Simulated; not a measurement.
# Ti_B in BN: formation energy and charge states

Ti on a B site (Ti_B) in BN (F4̄3m), in a supercell of 128 atoms, by r²SCAN. Formation energies are given with chemical potentials of the pure elements. For B that is the B-rich limit. Other conditions shift all charge states alike, by an amount that depends on the compounds of Ti too. Each straight piece belongs to one charge state, whose charge is the slope; dots mark the transition levels.

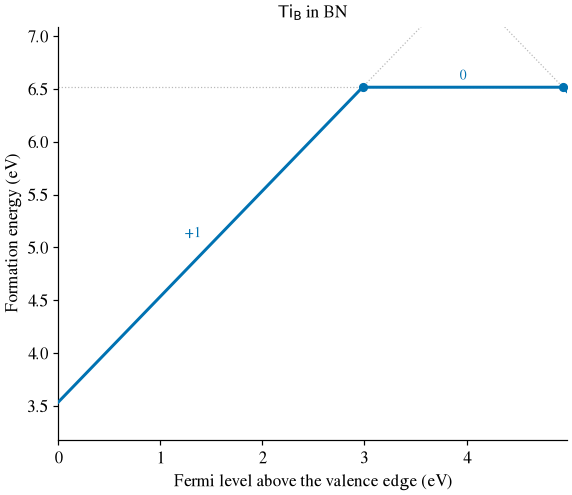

As the Fermi level rises through the gap, the lowest state goes +1 → 0 → −1. The transition levels are ε(+1/0) = 2.98 eV and ε(0/−1) = 4.94 eV, counted from the valence edge. ε(0/−1) lies so close to a band edge that a cell of 128 atoms can't tell it from a shallow level.

| charge state | formation energy at the valence edge (eV) | at the conduction edge (eV) |
| --- | --- | --- |
| +1 | 3.53 | 8.52 |
| 0 | 6.52 | 6.52 |
| −1 | 11.46 | 6.47 |

Charge states from +1 to −1 were run. Charged states carry corrections for the periodic images and the potential's zero, of up to 0.57 eV. The gap is 4.99 eV in r²SCAN, as a rule still less than the measured one. The chemical potential of Ti is that of the pure element; where a compound with the host's elements holds it more firmly, the true limit is lower, which raises all these energies alike and leaves the levels alone.

Unless a measurement is named, the values are calculated.

Wall times in the study that this comes from, which may hold more runs than are used here, all on 4 threads of Arm Neoverse V2, shared host:

| run | level | formula | atoms | charge | k-mesh | cutoff | runs | wall time |
| --- | --- | --- | --- | --- | --- | --- | --- | --- |
| relaxation of atoms | r2SCAN | TiB63N64 | 128 | -1 | 1×1×1 | 500 eV | 1 | 4.5 min |
| relaxation of atoms | r2SCAN, spin-polarised | TiB63N64 | 128 | -1 | 1×1×1 | 500 eV | 1 | 10 min |
| relaxation of atoms | r2SCAN, spin-polarised | TiB63N64 | 128 | 0 | 1×1×1 | 500 eV | 1 | 10 min |
| relaxation of atoms | r2SCAN | TiB63N64 | 128 | +1 | 1×1×1 | 500 eV | 1 | 2.7 min |
| relaxation of atoms | r2SCAN | BN | 128 | 0 | 1×1×1 | 500 eV | 1 | 71 s |
| SCF and bands | r2SCAN | BN | 2 | 0 | 13×13×13 | 500 eV | 2 | 1.9 s each |
| SCF, from a saved state | r2SCAN | TiB63N64 | 128 | -1 | 2×2×2 | 500 eV | 1 | 3.4 min |
| SCF, from a saved state | r2SCAN, spin-polarised | TiB63N64 | 128 | 0 | 2×2×2 | 500 eV | 3 | 6.3 to 9.7 min each |
| SCF and fields at the nuclei, from a saved state | r2SCAN, spin-polarised | TiB63N64 | 128 | -1 | 2×2×2 | 500 eV | 1 | 7.1 min |
| SCF and fields at the nuclei, from a saved state | r2SCAN, spin-polarised | TiB63N64 | 128 | 0 | 2×2×2 | 500 eV | 1 | 5.5 min |
| SCF, from a saved state | r2SCAN | TiB63N64 | 128 | +1 | 2×2×2 | 500 eV | 1 | 2.7 min |
| SCF | r2SCAN | BN | 128 | 0 | 2×2×2 | 500 eV | 1 | 76 s |
| place-levels (post-processing) | r2SCAN | TiB63N64 | 128 | 0 | – | – | 1 | 0.89 s |

Each time is that of one step. Some steps read the files of earlier runs, which need not all be listed here.
